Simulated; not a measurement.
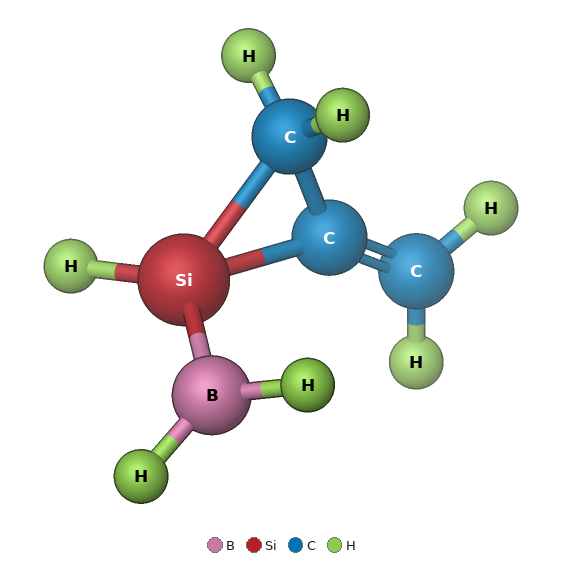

Orthographic view. Depth is shown by fading: the farther an atom, the more it takes the colour of the background. The computed structure is the end point of a PBE-D4/def2-SVP optimisation. No frequency run is at hand to confirm it as a minimum.

Q: Write the InChI string.

A: InChI=1S/C3H7BSi/c1-3-2-5(3)4/h5H,1-2,4H2/t5-/m0/s1

Cost: the run behind this (12 atoms in its input) needed 15 s of wall time on 4 threads of Arm Neoverse V2. The host was shared, so the time is rough. The program was a development build.
